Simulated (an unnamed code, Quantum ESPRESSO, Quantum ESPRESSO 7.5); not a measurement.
# vacuum gap of 4.0 Å between two K(100) faces: ballistic transmission

Aim: the zero-bias transmission with pwcond for this junction: vacuum gap of 4.0 Å between two K(100) faces.

Main program and level: Quantum ESPRESSO 7.5; plane-wave DFT, PBE, GBRV ultrasoft pseudopotentials (cross-check by the unnamed code with PAW datasets).

## 1. Set-up

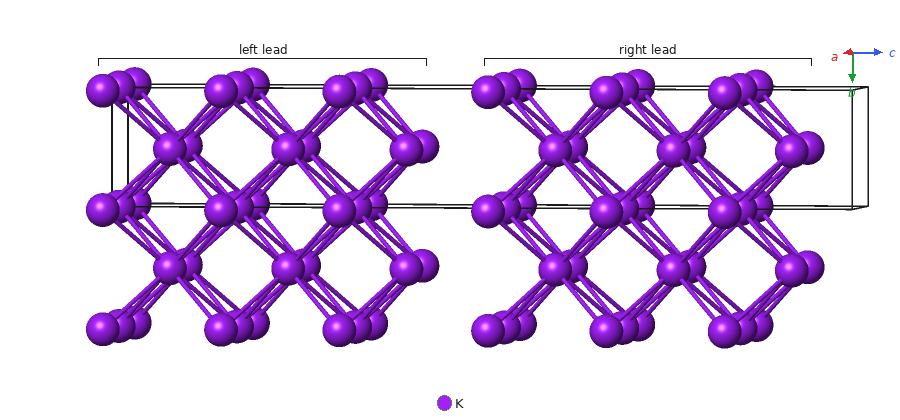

Start, viewed from the side, with the c axis across the page; potassium purple. 2×2×1 cells are drawn. Some periodic images of atoms are drawn too.

The cell holds 12 atoms: 12 K. Cell: a = 5.280 Å, b = 5.280 Å, c = 33.040 Å, α = 90.0°, β = 90.0°, γ = 90.0°. It derives from K. Regions: left lead, 6 atoms (6 K); right lead, 6 atoms (6 K). The structure is stacked along c, and the current runs across the ab planes.

## 2. Ground state

One periodic cell holds a stretch of lead, the junction and more lead; the atoms stay as built.

Input file scf.in:

```
&control
  prefix = 'scf'
  outdir = './out'
  pseudo_dir = './pseudo'
  calculation = 'scf'
  tprnfor = .true.
/
&system
  ibrav = 0
  nat = 12
  ntyp = 1
  ecutwfc = 40
  ecutrho = 200
  occupations = 'smearing'
  smearing = 'mv'
  degauss = 0.01
/
&electrons
  conv_thr = 1e-07
  mixing_beta = 0.25
  electron_maxstep = 120
  mixing_mode = 'local-TF'
/
ATOMIC_SPECIES
  K   39.0983  k_pbe_v1.4.uspp.F.UPF
CELL_PARAMETERS angstrom
  5.28000000000000 0.00000000000000 0.00000000000000
  0.00000000000000 5.28000000000000 0.00000000000000
  0.00000000000000 0.00000000000000 33.04000000000000
ATOMIC_POSITIONS crystal
  K   0.000000000000 0.000000000000 0.000000000000
  K   0.500000000000 0.500000000000 0.079903147700
  K   0.000000000000 0.000000000000 0.159806295400
  K   0.500000000000 0.500000000000 0.239709443099
  K   0.000000000000 0.000000000000 0.319612590799
  K   0.500000000000 0.500000000000 0.399515738499
  K   0.000000000000 0.000000000000 0.520581113801
  K   0.500000000000 0.500000000000 0.600484261501
  K   0.000000000000 0.000000000000 0.680387409201
  K   0.500000000000 0.500000000000 0.760290556901
  K   0.000000000000 0.000000000000 0.840193704600
  K   0.500000000000 0.500000000000 0.920096852300
K_POINTS automatic
  5 5 1 0 0 0
```

Launch:

```console
$ OMP_NUM_THREADS=1 mpirun -n 2 pw.x -nk 2 -in scf.in > scf.out
```

Log:

```text
Program PWSCF v.7.5 starts
[citation notice left out]

     Parallel version (MPI & OpenMP), running on       2 processor cores
     Number of MPI processes:                 2
     Threads/MPI process:                     1

     MPI processes distributed on     1 nodes
[...]
Current dimensions of program PWSCF are:
     Max number of different atomic species (ntypx) = 10
     Max number of k-points (npk) =  40000
     Max angular momentum in pseudopotentials (lmaxx) =  4
     Message from routine setup:
     using ibrav=0 with symmetry is DISCOURAGED, use correct ibrav instead

     K-points division:     npool     =       2
     Subspace diagonalization in iterative solution of the eigenvalue problem:
     a serial algorithm will be used

     G-vector sticks info
     --------------------
     sticks:   dense  smooth     PW     G-vecs:    dense   smooth      PW
     Sum        1581    1265    349               296861   212299   31305

     Using Slab Decomposition

     bravais-lattice index     =            0
     lattice parameter (alat)  =       9.9778  a.u.
     unit-cell volume          =    6215.9067 (a.u.)^3
     number of atoms/cell      =           12
     number of atomic types    =            1
     number of electrons       =       108.00
     number of Kohn-Sham states=           65
     kinetic-energy cutoff     =      40.0000  Ry
     charge density cutoff     =     200.0000  Ry
     scf convergence threshold =      1.0E-07
     mixing beta               =       0.2500
     number of iterations used =            8  local-TF  mixing
     Exchange-correlation=  SLA  PW   PBX  PBC
                           (   1   4   3   4   0   0   0)

     celldm(1)=   9.977754  celldm(2)=   0.000000  celldm(3)=   0.000000
     celldm(4)=   0.000000  celldm(5)=   0.000000  celldm(6)=   0.000000

     crystal axes: (cart. coord. in units of alat)
               a(1) = (   1.000000   0.000000   0.000000 )
               a(2) = (   0.000000   1.000000   0.000000 )
               a(3) = (   0.000000   0.000000   6.257576 )

     reciprocal axes: (cart. coord. in units 2 pi/alat)
               b(1) = (  1.000000  0.000000  0.000000 )
               b(2) = (  0.000000  1.000000  0.000000 )
               b(3) = (  0.000000  0.000000  0.159806 )

     PseudoPot. # 1 for K  read from file:
     ./pseudo/k_pbe_v1.4.uspp.F.UPF
     Pseudo is Ultrasoft + core correction, Zval =  9.0
     Generated by new atomic code, or converted to UPF format
     Using radial grid of  841 points,  6 beta functions with:
                l(1) =   0
                l(2) =   0
                l(3) =   1
                l(4) =   1
                l(5) =   2
                l(6) =   2
     Q(r) pseudized with  6 coefficients,  rinner =    1.500   1.500   1.500
                                                       1.500   1.500

     atomic species   valence    mass     pseudopotential
     K                 9.00    39.09830     K ( 1.00)

      8 Sym. Ops. (no inversion) found

   Cartesian axes

     site n.     atom                  positions (alat units)
         1        K      tau(   1) = (   0.0000000   0.0000000   0.0000000  )
         2        K      tau(   2) = (   0.5000000   0.5000000   0.5000000  )
         3        K      tau(   3) = (   0.0000000   0.0000000   1.0000000  )
         4        K      tau(   4) = (   0.5000000   0.5000000   1.5000000  )
         5        K      tau(   5) = (   0.0000000   0.0000000   2.0000000  )
         6        K      tau(   6) = (   0.5000000   0.5000000   2.5000000  )
         7        K      tau(   7) = (   0.0000000   0.0000000   3.2575758  )
         8        K      tau(   8) = (   0.5000000   0.5000000   3.7575758  )
         9        K      tau(   9) = (   0.0000000   0.0000000   4.2575758  )
        10        K      tau(  10) = (   0.5000000   0.5000000   4.7575758  )
        11        K      tau(  11) = (   0.0000000   0.0000000   5.2575758  )
        12        K      tau(  12) = (   0.5000000   0.5000000   5.7575758  )

     number of k points=     6  Marzari-Vanderbilt smearing, width (Ry)=  0.0100
                       cart. coord. in units 2pi/alat
        k(    1) = (   0.0000000   0.0000000   0.0000000), wk =   0.0800000
        k(    2) = (   0.0000000   0.2000000   0.0000000), wk =   0.3200000
        k(    3) = (   0.0000000   0.4000000   0.0000000), wk =   0.3200000
        k(    4) = (   0.2000000   0.2000000   0.0000000), wk =   0.3200000
        k(    5) = (   0.2000000   0.4000000   0.0000000), wk =   0.6400000
        k(    6) = (   0.4000000   0.4000000   0.0000000), wk =   0.3200000

     Dense  grid:   296861 G-vectors     FFT dimensions: (  45,  45, 288)

     Smooth grid:   212299 G-vectors     FFT dimensions: (  45,  45, 256)

     Estimated max dynamical RAM per process >     857.43 MB

     Estimated total dynamical RAM >       1.60 GB

     Initial potential from superposition of free atoms

     starting charge     101.9590, renormalised to     108.0000
     Starting wfcs are   96 randomized atomic wfcs

     total cpu time spent up to now is        6.5 secs

     per-process dynamical memory:   327.9 Mb

     Self-consistent Calculation

     iteration #  1     ecut=    40.00 Ry     beta= 0.25
     Davidson diagonalization with overlap
     ethr =  1.00E-02,  avg # of iterations =  4.7

     total cpu time spent up to now is       19.2 secs

     total energy              =    -684.65451675 Ry
     estimated scf accuracy    <       2.30634309 Ry

     iteration #  2     ecut=    40.00 Ry     beta= 0.25
[...]
total energy              =    -683.21642445 Ry
     estimated scf accuracy    <       1.87316189 Ry

     iteration #  3     ecut=    40.00 Ry     beta= 0.25
[...]
total energy              =    -684.90300687 Ry
     estimated scf accuracy    <       0.68726154 Ry

     iteration #  4     ecut=    40.00 Ry     beta= 0.25
[...]
total energy              =    -683.92872559 Ry
     estimated scf accuracy    <       2.37092501 Ry

     iteration #  5     ecut=    40.00 Ry     beta= 0.25
[...]
total energy              =    -683.62715770 Ry
     estimated scf accuracy    <       0.52829362 Ry

     iteration #  6     ecut=    40.00 Ry     beta= 0.25
[...]
total energy              =    -683.80410960 Ry
     estimated scf accuracy    <       0.13399922 Ry

[...]
total energy              =    -683.84686641 Ry
     estimated scf accuracy    <       0.00132912 Ry

     iteration # 13     ecut=    40.00 Ry     beta= 0.25
[...]
total energy              =    -683.84654709 Ry
     estimated scf accuracy    <       0.00057936 Ry

     iteration # 14     ecut=    40.00 Ry     beta= 0.25
[...]
total energy              =    -683.84668149 Ry
     estimated scf accuracy    <       0.00000945 Ry

     iteration # 15     ecut=    40.00 Ry     beta= 0.25
[...]
total energy              =    -683.84671745 Ry
     estimated scf accuracy    <       0.00001351 Ry

     iteration # 16     ecut=    40.00 Ry     beta= 0.25
[...]
total energy              =    -683.84672305 Ry
     estimated scf accuracy    <       0.00000235 Ry

     iteration # 17     ecut=    40.00 Ry     beta= 0.25
[...]
total energy              =    -683.84672319 Ry
     estimated scf accuracy    <       0.00001267 Ry

     iteration # 18     ecut=    40.00 Ry     beta= 0.25
[...]
total energy              =    -683.84671908 Ry
     estimated scf accuracy    <       0.00000738 Ry

     iteration # 19     ecut=    40.00 Ry     beta= 0.25
[...]
total energy              =    -683.84672022 Ry
     estimated scf accuracy    <       0.00000035 Ry

     iteration # 20     ecut=    40.00 Ry     beta= 0.25
[...]
total energy              =    -683.84672030 Ry
     estimated scf accuracy    <       0.00000022 Ry

     iteration # 21     ecut=    40.00 Ry     beta= 0.25
[...]
End of self-consistent calculation

          k = 0.0000 0.0000 0.0000 ( 26449 PWs)   bands (ev):

   -30.6819 -30.6817 -30.5426 -30.5425 -30.5152 -30.5150 -30.5061 -30.5060
   -30.5036 -30.5001 -30.4995 -30.4995 -14.1512 -14.1476 -14.1476 -14.1459
   -14.1459 -14.1458 -14.0241 -14.0238 -14.0131 -14.0131 -14.0130 -14.0130
   -14.0017 -14.0012 -13.9993 -13.9993 -13.9953 -13.9953 -13.9914 -13.9874
   -13.9821 -13.9821 -13.9810 -13.9779 -13.9779 -13.9716 -13.9716 -13.9668
   -13.9596 -13.9593 -13.9593 -13.9556 -13.9556 -13.9540 -13.9523 -13.9523
    -0.5015  -0.3713  -0.2757   0.0928   0.2110   0.8443   0.9215   1.7953
     1.8163   2.7497   2.7752   3.2628   3.3286   3.4243   3.5267   3.7869
     3.9531

          k = 0.0000 0.2000 0.0000 ( 26490 PWs)   bands (ev):

   -30.6818 -30.6816 -30.5425 -30.5424 -30.5149 -30.5148 -30.5059 -30.5058
   -30.5033 -30.5004 -30.4997 -30.4996 -14.1518 -14.1515 -14.1491 -14.1469
   -14.1460 -14.1455 -14.0248 -14.0247 -14.0179 -14.0178 -14.0118 -14.0117
   -14.0075 -14.0072 -14.0029 -14.0015 -13.9954 -13.9923 -13.9886 -13.9884
   -13.9832 -13.9830 -13.9805 -13.9776 -13.9759 -13.9753 -13.9723 -13.9626
   -13.9618 -13.9613 -13.9587 -13.9573 -13.9568 -13.9562 -13.9530 -13.9527
    -0.2550  -0.1276  -0.0343   0.3267   0.4414   1.0629   1.1353   1.9974
     2.0109   2.7343   2.7908   2.8407   3.0230   3.0510   3.1821   3.3028
     3.7074

          k = 0.0000 0.4000 0.0000 ( 26522 PWs)   bands (ev):

   -30.6817 -30.6815 -30.5423 -30.5423 -30.5145 -30.5144 -30.5055 -30.5054
   -30.5024 -30.5013 -30.5000 -30.5000 -14.1576 -14.1570 -14.1490 -14.1473
   -14.1455 -14.1449 -14.0273 -14.0271 -14.0246 -14.0244 -14.0154 -14.0151
   -14.0096 -14.0095 -14.0081 -14.0078 -13.9935 -13.9909 -13.9858 -13.9857
   -13.9854 -13.9834 -13.9768 -13.9761 -13.9759 -13.9732 -13.9729 -13.9669
   -13.9664 -13.9659 -13.9616 -13.9605 -13.9568 -13.9565 -13.9529 -13.9527
     0.4545   0.5737   0.6616   0.9977   1.1042   1.5332   1.6399   1.6794
     1.7247   1.7406   2.0153   2.1149   2.5562   2.5680   2.6493   2.7013
     3.3871

          k = 0.2000 0.2000 0.0000 ( 26532 PWs)   bands (ev):

   -30.6817 -30.6815 -30.5424 -30.5423 -30.5147 -30.5146 -30.5057 -30.5056
   -30.5030 -30.5007 -30.4998 -30.4997 -14.1514 -14.1511 -14.1508 -14.1492
   -14.1491 -14.1456 -14.0247 -14.0246 -14.0175 -14.0174 -14.0161 -14.0160
   -14.0064 -14.0057 -14.0051 -14.0008 -14.0006 -14.0001 -13.9894 -13.9866
   -13.9866 -13.9816 -13.9814 -13.9808 -13.9777 -13.9740 -13.9723 -13.9653
   -13.9609 -13.9606 -13.9588 -13.9583 -13.9566 -13.9565 -13.9563 -13.9525
    -0.0140   0.1113   0.2029   0.5575   0.6694   1.2801   1.3484   2.1951
     2.2008   2.8299   2.9021   2.9672   2.9801   2.9873   3.0340   3.1774
     3.5883

          k = 0.2000 0.4000 0.0000 ( 26622 PWs)   bands (ev):

   -30.6816 -30.6815 -30.5422 -30.5422 -30.5144 -30.5143 -30.5054 -30.5053
   -30.5023 -30.5014 -30.5000 -30.4999 -14.1571 -14.1566 -14.1504 -14.1496
   -14.1479 -14.1461 -14.0265 -14.0264 -14.0233 -14.0232 -14.0141 -14.0140
   -14.0114 -14.0112 -14.0087 -14.0072 -14.0035 -13.9990 -13.9908 -13.9906
   -13.9858 -13.9841 -13.9820 -13.9790 -13.9738 -13.9737 -13.9701 -13.9688
   -13.9647 -13.9620 -13.9598 -13.9596 -13.9577 -13.9572 -13.9571 -13.9563
     0.6798   0.7981   0.8854   1.2179   1.3235   1.7356   1.8417   1.8908
     1.9272   1.9511   2.2147   2.3174   2.7254   2.7368   2.8040   2.8598
     3.4198

          k = 0.4000 0.4000 0.0000 ( 26614 PWs)   bands (ev):

   -30.6815 -30.6813 -30.5421 -30.5421 -30.5143 -30.5142 -30.5053 -30.5052
   -30.5019 -30.5015 -30.4999 -30.4998 -14.1574 -14.1571 -14.1549 -14.1545
   -14.1465 -14.1456 -14.0259 -14.0259 -14.0249 -14.0247 -14.0185 -14.0184
   -14.0154 -14.0126 -14.0096 -14.0092 -14.0016 -13.9981 -13.9937 -13.9905
   -13.9873 -13.9865 -13.9831 -13.9776 -13.9762 -13.9760 -13.9724 -13.9721
   -13.9702 -13.9672 -13.9627 -13.9608 -13.9588 -13.9573 -13.9568 -13.9527
     1.3234   1.4376   1.5240   1.8375   1.9415   2.2279   2.3571   2.3865
     2.4388   2.4503   2.4738   2.5100   2.5151   2.6972   2.7668   2.7941
     2.8612

     the Fermi energy is     1.7057 ev

!    total energy              =    -683.84672025 Ry
     estimated scf accuracy    <       0.00000009 Ry
     smearing contrib. (-TS)   =      -0.00183452 Ry
     internal energy E=F+TS    =    -683.84488573 Ry

     The total energy is F=E-TS. E is the sum of the following terms:
     one-electron contribution =    -484.05323114 Ry
     hartree contribution      =     245.63698619 Ry
     xc contribution           =    -107.54461328 Ry
     ewald contribution        =    -337.88402750 Ry

     convergence has been achieved in  21 iterations

     Forces acting on atoms (cartesian axes, Ry/au):

     atom    1 type  1   force =     0.00000000    0.00000000   -0.00016124
     atom    2 type  1   force =     0.00000000    0.00000000    0.00000286
     atom    3 type  1   force =     0.00000000    0.00000000    0.00012057
     atom    4 type  1   force =     0.00000000    0.00000000   -0.00004055
     atom    5 type  1   force =     0.00000000    0.00000000   -0.00057443
     atom    6 type  1   force =     0.00000000    0.00000000    0.00543181
     atom    7 type  1   force =     0.00000000    0.00000000   -0.00539898
     atom    8 type  1   force =     0.00000000    0.00000000    0.00055519
     atom    9 type  1   force =     0.00000000    0.00000000    0.00005791
     atom   10 type  1   force =     0.00000000    0.00000000   -0.00010749
     atom   11 type  1   force =     0.00000000    0.00000000    0.00000186
     atom   12 type  1   force =     0.00000000    0.00000000    0.00011249

     Total force =     0.007705     Total SCF correction =     0.000080

[...]
=------------------------------------------------------------------------------=
   JOB DONE.
=------------------------------------------------------------------------------=
```

It took 5.7 min on 2 MPI ranks of Arm Neoverse V2, shared host; peak memory 1.6 GiB.

Read from the output:

```
free energy  : -9304.2086 eV
Fermi energy : 1.706 eV
```

The program's own clock; routines nest. Time by routine:

| routine | wall time (s) | calls |
| --- | --- | --- |
| PWSCF | 339.9 | 1 |
| electrons | 330.4 | 1 |
| c_bands | 269.9 | 21 |
| cegterg | 256.7 | 63 |
| h_psi | 161.6 | 368 |
| fftw | 111.4 | 29749 |
| vloc_psi | 106.4 | 368 |
| sum_band | 38.84 | 21 |
| calbec | 36.63 | 443 |
| add_vuspsi | 27.01 | 368 |
| s_psi | 26.96 | 368 |
| h_psi:calbec | 26.73 | 368 |
| newd | 11.13 | 22 |
| mix_rho | 6.67 | 21 |

The run needed 21 iterations to bring the estimated error under 1e-07 Ry; the largest force on any atom, held or free, is 0.14 eV/Å.

(Continued in part 2 of 3.)

[Logs are printed without paths, hosts, clocks, repeated set-up lines and the standing remarks that a program may print on its own settings, such as how far it seeks lower states.]

[Hosts, paths, dates, database ids (printed as entryN), source tags and the programs' standing remarks are cut or masked in the printed files.]

[Maps of the electrostatic potential energy from the unnamed code leave out the sawtooth potential of an applied field or a dipole correction, so their vacuum need not be flat; planar profiles and work functions include it.]
